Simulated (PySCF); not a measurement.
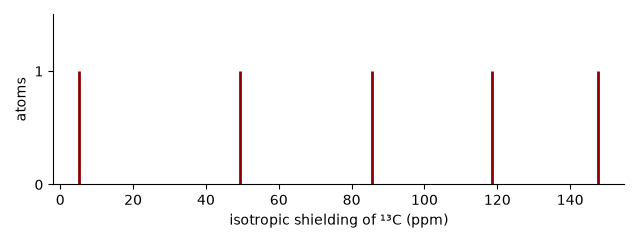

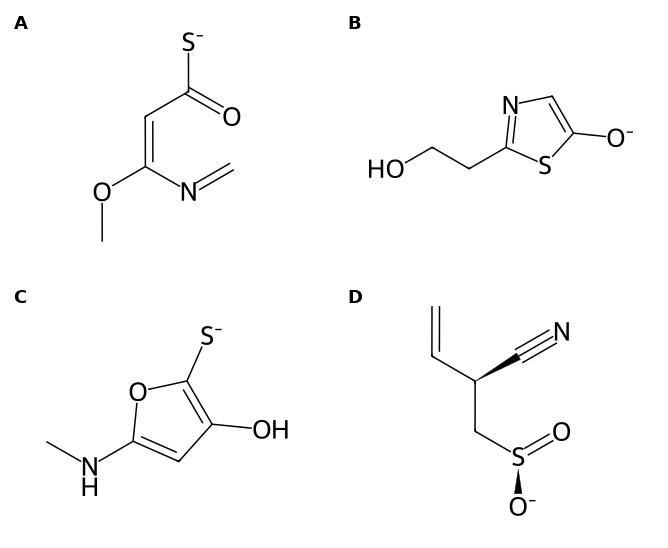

The sticks are computed shieldings of one of the molecules, for one fixed geometry (GFN2-xTB) with near-equal lines merged to their mean. Low shielding means a high chemical shift. Method: GIAO PBE0/pcSseg-1 NMR shielding, non-relativistic, gas phase (PySCF 2.14.0).

Match the spectrum to a structure.

B, `[O-]c1cnc(CCO)s1`. Its 5 C atoms give lines at 5.2, 49.4, 85.7, 118.6, 147.8 ppm.

Run times: 4 timed runs behind this (PBE0/pcSseg-1 NMR shielding; inputs of 15 atoms) took 32 to 36 s of wall time each, on one thread of Arm Neoverse V1. The hosts were shared with other jobs.
